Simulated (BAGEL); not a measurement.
# singlet [BCl2]+, step by step

We compute a single-point energy (singlet [BCl2]+, HF/def2-SVP), then a single-point energy (doublet BCl2, CASPT2(3,3)/def2-SVP) of BCl2. 

The results are computed with BAGEL 1.2.2.

4 further runs of the same task are left out: 4 set aside as unsound or not needed.

## Step 1: The system as given

[BCl2]+ has 3 atoms, charge +1, and is taken as a singlet. SMILES of the parent species: `Cl[B]Cl`. The Cl1–B2 distance was set to 2.235 Å, away from the relaxed value. That shape belongs to the parent species and isn't relaxed for this state.

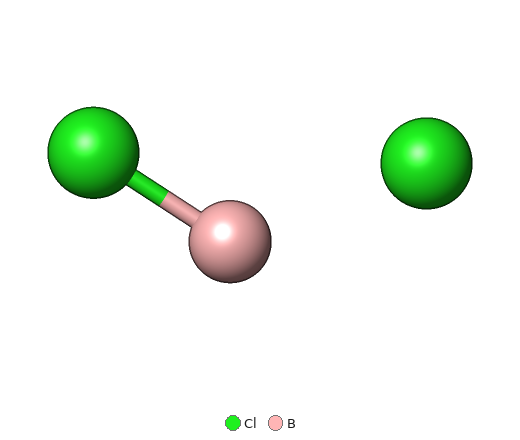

The structure, seen from a chosen angle (chlorine green, boron pink).

## Step 2: A single-point energy at HF/def2-SVP (density fitting with svp-jkfit) (run 1)

Contents of input.json:

```json
{ "bagel": [

{
  "title": "molecule",
  "basis": "svp",
  "df_basis": "svp-jkfit",
  "angstrom": true,
  "geometry": [
    { "atom": "Cl", "xyz": [       0.622138,      -1.968222,       0.116076 ] },
    { "atom": "B", "xyz": [      -0.463900,      -0.050300,      -0.256900 ] },
    { "atom": "Cl", "xyz": [       0.081500,       1.511100,       0.213700 ] }
  ]
},

{
  "title": "hf",
  "charge": 1
},

{
  "title": "print",
  "file": "orbitals.molden",
  "orbitals": true
}

]}
```

Started as:

```bash
$ BAGEL_NUM_THREADS=1 BAGEL input.json > input.out
```

Standard output:

```text
* using 1 threads per process

  ===============================================================
  ===============================================================

  *** Geometry ***

  { "atom" : "Cl", "xyz" : [      1.175670,     -3.719401,      0.219352 ] },
  { "atom" : "B", "xyz" : [     -0.876644,     -0.095053,     -0.485471 ] },
  { "atom" : "Cl", "xyz" : [      0.154013,      2.855565,      0.403834 ] },

  Number of auxiliary basis functions:      331

  Since a DF basis is specified, we compute 2- and 3-index integrals:
    o Being stored without compression. Storage requirement is 0.007 GB

  Number of basis functions:       50
  Number of electrons      :       39

    * METHOD: MOLECULE                             0.13

  *** RHF ***

  === Nuclear Repulsion ===
    89.6962553530

      * DIIS with orbital gradients will be used.

  === RHF iteration (svp) ===
      0       -942.86120855          0.01705765           0.02
      1       -942.92434580          0.01331681           0.02
      2       -942.97476438          0.00203328           0.02
      3       -942.97763210          0.00063445           0.02
      4       -942.97791859          0.00025880           0.02
      5       -942.97799544          0.00011355           0.02
      6       -942.97800749          0.00003984           0.02
      7       -942.97800917          0.00001494           0.02
      8       -942.97800936          0.00000870           0.02
      9       -942.97800949          0.00000415           0.02
     10       -942.97800952          0.00000216           0.02
     11       -942.97800953          0.00000083           0.02
     12       -942.97800953          0.00000031           0.02
     13       -942.97800953          0.00000012           0.02
     14       -942.97800953          0.00000006           0.02
     15       -942.97800953          0.00000003           0.02
     16       -942.97800953          0.00000001           0.02
     17       -942.97800953          0.00000001           0.02
    * SCF iteration converged.

    * Permanent dipole moment:
           (    1.051587,    -0.587509,     0.503610) a.u.

    * METHOD: HF                                   0.38

    * METHOD: PRINT                                0.00

  ===============================================================
```

It took 0.79 s on 1 thread of Intel Xeon Platinum 8375C at 2.90GHz (Ice Lake), shared host.

## Step 3: Doublet neutral BCl2: the energy at CASPT2(3,3)/def2-SVP (density fitting with svp-jkfit) (run 2)

Contents of calc.json:

```json
{ "bagel": [

{
  "title": "molecule",
  "basis": "svp",
  "df_basis": "svp-jkfit",
  "angstrom": "true",
  "geometry": [
    { "atom": "Cl", "xyz": [    0.622138,   -1.968222,    0.116076 ] },
    { "atom": "B", "xyz": [   -0.463900,   -0.050300,   -0.256900 ] },
    { "atom": "Cl", "xyz": [    0.081500,    1.511100,    0.213700 ] }
  ]
},
{ "title": "hf", "charge": 1 },
{ "title": "casscf", "nstate": 1, "nact": 3, "nclosed": 18, "nspin": 1, "active": [13, 20, 22], "maxiter": 200, "natocc": "true" },
{ "title": "print", "file": "orbitals.molden", "orbitals": "true" },
{ "title": "smith", "method": "caspt2", "ms": "true", "xms": "true", "sssr": "true", "shift": 0.2, "ncore": 11 }

]}
```

Started as:

```bash
$ BAGEL_NUM_THREADS=1 BAGEL calc.json > calc.out
```

Standard output:

```text
* using 1 threads per process

  ===============================================================
  ===============================================================

  *** Geometry ***

  { "atom" : "Cl", "xyz" : [      1.175670,     -3.719401,      0.219352 ] },
  { "atom" : "B", "xyz" : [     -0.876644,     -0.095053,     -0.485471 ] },
  { "atom" : "Cl", "xyz" : [      0.154013,      2.855565,      0.403834 ] },

  Number of auxiliary basis functions:      331

  Since a DF basis is specified, we compute 2- and 3-index integrals:
    o Being stored without compression. Storage requirement is 0.007 GB

  Number of basis functions:       50
  Number of electrons      :       39

    * METHOD: MOLECULE                             0.07

  *** RHF ***

  === Nuclear Repulsion ===
    89.6962553530

      * DIIS with orbital gradients will be used.

  === RHF iteration (svp) ===
      0       -942.86120855          0.01705765           0.03
      1       -942.92434580          0.01331681           0.02
      2       -942.97476438          0.00203328           0.02
      3       -942.97763210          0.00063445           0.02
      4       -942.97791859          0.00025880           0.02
      5       -942.97799544          0.00011355           0.02
      6       -942.97800749          0.00003984           0.02
      7       -942.97800917          0.00001494           0.02
      8       -942.97800936          0.00000870           0.02
      9       -942.97800949          0.00000415           0.02
     10       -942.97800952          0.00000216           0.02
     11       -942.97800953          0.00000083           0.02
     12       -942.97800953          0.00000031           0.02
     13       -942.97800953          0.00000012           0.02
     14       -942.97800953          0.00000006           0.02
     15       -942.97800953          0.00000003           0.02
     16       -942.97800953          0.00000001           0.02
     17       -942.97800953          0.00000001           0.02
    * SCF iteration converged.

    * Permanent dipole moment:
           (    1.051587,    -0.587509,     0.503610) a.u.

    * METHOD: HF                                   0.42

  ---------------------------
      CASSCF calculation
  ---------------------------

    ==== Active orbitals : =====
         Orbital 13
         Orbital 20
         Orbital 22
    ============================

    * nstate   :      1
    * nclosed  :     18
    * nact     :      3
    * nvirt    :     29
  === CASSCF iteration (svp) ===

    * Using the second-order algorithm

      0  0      -943.29573871     2.03e-02      0.01

      1  0      -943.33836110     2.09e-03      0.10

      2  0      -943.34263309     9.15e-04      0.11

      3  0      -943.35012347     1.11e-03      0.10

      4  0      -943.35632058     1.38e-03      0.10

      5  0      -943.35749496     6.79e-04      0.14

      6  0      -943.35757436     2.45e-04      0.14

      7  0      -943.35758185     8.71e-05      0.16

      8  0      -943.35758275     3.05e-05      0.15

      9  0      -943.35758286     1.07e-05      0.16

     10  0      -943.35758288     3.74e-06      0.15

     11  0      -943.35758288     1.31e-06      0.16

     12  0      -943.35758288     4.60e-07      0.15

     13  0      -943.35758288     1.61e-07      0.14

     14  0      -943.35758288     5.67e-08      0.12

     15  0      -943.35758288     1.99e-08      0.09

     16  0      -943.35758288     6.99e-09      0.07

    * Second-order optimization converged. *

     guess   0:   closed 1..                  open .1.

  === FCI iteration ===

      0  0      -943.33644559     4.39e-02      0.00
      1  0      -943.35661426     7.24e-03      0.00
      2  0      -943.35756750     8.80e-04      0.00
      3  0      -943.35758239     1.44e-04      0.00
      4  0      -943.35758283     4.93e-05      0.00
      5  0      -943.35758288     1.01e-05      0.00
      6  0      -943.35758288     9.69e-07      0.00
      7  0 *    -943.35758288     2.21e-15      0.00

     * ci vector, state   0, <S^2> = 0.7500
       2a.     0.9867821073
       .a2     0.1308090453
       .2a    -0.0643180172

    * METHOD: CASSCF                               2.09

    * METHOD: PRINT                                0.00

  === SMITH program ===

    * freezing 11 orbitals

    * Approximate memory requirement for SMITH calulation per MPI process:
      o Storage requirement for T-amplitude, lambda, and residual is 0.00 GB
      o Storage requirement for MO integrals is 0.00 GB
    * Calculating and saving rdm4f

    * Zeroth order energy : state  0       -1.1799285643

    * CASPT2 iteration is performed using redundant basis

      ---- iteration ----

        0    -0.28915007     0.00524286      0.01
        1    -0.28982410     0.00060987      0.01
        2    -0.28983661     0.00007147      0.02
        3    -0.28983684     0.00001124      0.01
        4    -0.28983685     0.00000148      0.01
        5    -0.28983685     0.00000023      0.01

      -------------------

    * CASPT2 energy : state  0     -943.6680715477
        w/o shift correction       -943.6474197253
        reference weight              0.9064053852

    * METHOD: SMITH                                0.13

  ===============================================================
```

It took 2.9 s on 1 thread of Intel Xeon Platinum 8375C at 2.90GHz (Ice Lake), shared host.

## Step 4: Summary of results

```
                          quantity          value
  run 1, HF/def2-SVP: total energy  -942.97801 Eh
   run 1, HF/def2-SVP: HOMO energy      -19.01 eV
   run 1, HF/def2-SVP: LUMO energy       -8.61 eV
 run 1, HF/def2-SVP: HOMO–LUMO gap       10.40 eV
doublet neutral BCl2: total energy  -943.66807 Eh
```
